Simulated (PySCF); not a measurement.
# Run report: CH₇FGeN₂, core-level calculation

CH₇FGeN₂, computed with delta-SCF UKS PBE0, pcX-2 on the ionised atom, pcseg-1 elsewhere, spin-free X2C (PySCF 2.14.0).

Figures and captions count atoms from 1; the log counts them from 0 in places.

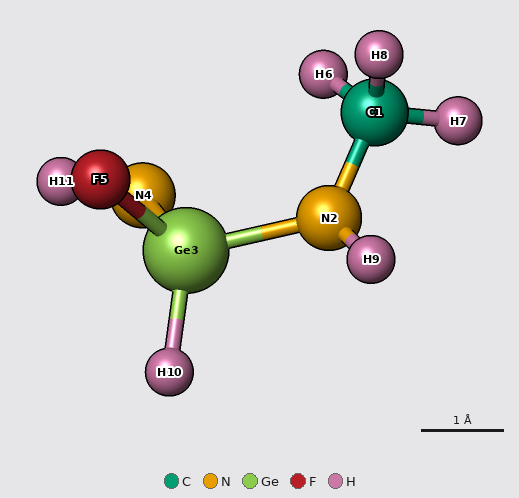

Figure 1. The structure (ball-and-stick view, seen at a tilt; atoms are numbered from 1 in the order of the input). Sticks mark near contacts. Bond lengths as drawn: C–H 1.10 to 1.11 Å, C–N 1.45 Å, F–Ge 1.75 Å, Ge–H 1.54 Å, Ge–N 1.80 to 1.81 Å and H–N 1.01 to 1.02 Å.

### The input
```
{"job": {"kind": "xps", "xc": "PBE0"}, "charge": 0, "multiplicity": 1}
C     -1.597956    -0.168429     0.088580
N     -0.679660     0.212443    -0.960388
Ge     1.058800     0.564076    -0.664591
N      1.665946    -0.708507     0.475448
F      1.341825     2.026456     0.257551
H     -1.034133    -0.653615     0.899230
H     -2.342049    -0.897733    -0.275634
H     -2.147707     0.683497     0.530311
H     -1.109864     0.672997    -1.754647
H      1.746335     0.808627    -2.016463
H      2.496322    -0.456283     1.002626
H      1.759508    -1.646628     0.099351
```

The first line tells a small driver script what to run in PySCF; the rest is the geometry in Å.

Machine: 1 CPU thread, shared host.

Launched with:
```bash
OMP_NUM_THREADS=1 python <driver script> task.json out
```

### What the program printed
```
ground state, core basis on atom 0 (C), 149 functions
  cycle   1  E = -2345.20300021  |g| = 6.61e-01
  cycle   2  E = -2345.09621927  |g| = 1.03e+00
  cycle   3  E = -2345.28990822  |g| = 7.12e-02
  cycle   4  E = -2345.29047494  |g| = 4.47e-02
  cycle   5  E = -2345.29087598  |g| = 6.55e-03
  cycle   6  E = -2345.29088579  |g| = 2.41e-03
  cycle   7  E = -2345.29088784  |g| = 4.25e-04
  E(ground) = -2345.29413593 Eh
hole in C 1s of atom 0
  cycle   1  E = -2334.05159936  |g| = 1.51e+00
  cycle   2  E = -2333.64517272  |g| = 1.63e+00
  cycle   3  E = -2334.56819742  |g| = 2.60e-01
[... 40 cycles left out ...]
  cycle   6  E = -2345.34280512  |g| = 1.45e-04
  E(ground) = -2345.34564256 Eh
hole in F 1s of atom 4
  cycle   1  E = -2319.07339698  |g| = 2.60e+00
  cycle   2  E = -2319.11836832  |g| = 2.05e+00
  cycle   3  E = -2319.92566244  |g| = 4.09e-01
  cycle   4  E = -2319.91636947  |g| = 4.01e-01
  cycle   5  E = -2319.99364267  |g| = 3.15e-02
  cycle   6  E = -2319.99394567  |g| = 1.99e-02
  cycle   7  E = -2319.99412031  |g| = 2.58e-03
  cycle   8  E = -2319.99412321  |g| = 6.27e-04
  cycle   9  E = -2319.99412334  |g| = 2.33e-04
  E(ion) = -2319.99658119 Eh   <S^2> = 0.7557   hole on atom = 1.000   binding energy = 689.783 eV
```

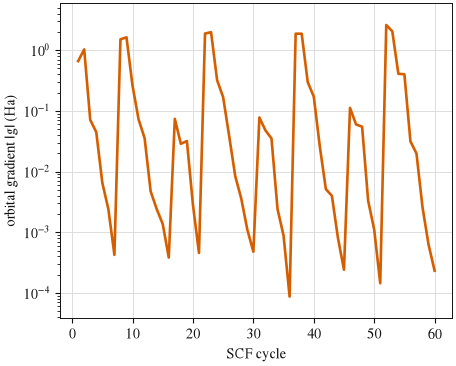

Figure 2. Convergence of the self-consistent field: orbital gradient |g| against the SCF cycle. All cycles printed in the log are drawn one after another.

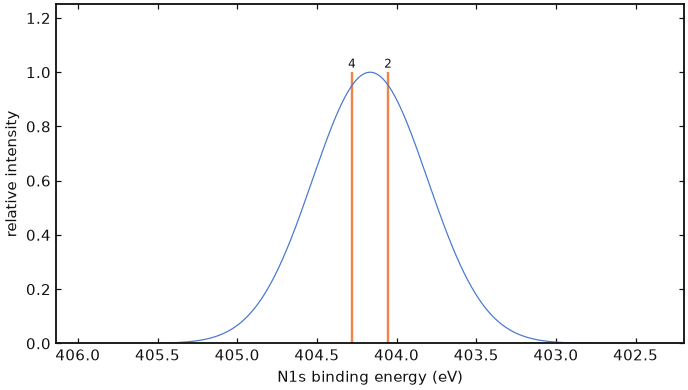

Figure 3. N1s binding energies by ΔSCF of the atoms computed, labelled by atom number, with a Gaussian envelope of 0.8 eV full width. They run from 404.05 eV (atom 2) to 404.28 eV (atom 4).

### Summary

```tsv
quantity	value
outcome	converged
wall time	33 s
peak memory	0.57 GiB
```

Hardware used: one thread of Arm Neoverse V1. The machine was shared with other jobs.
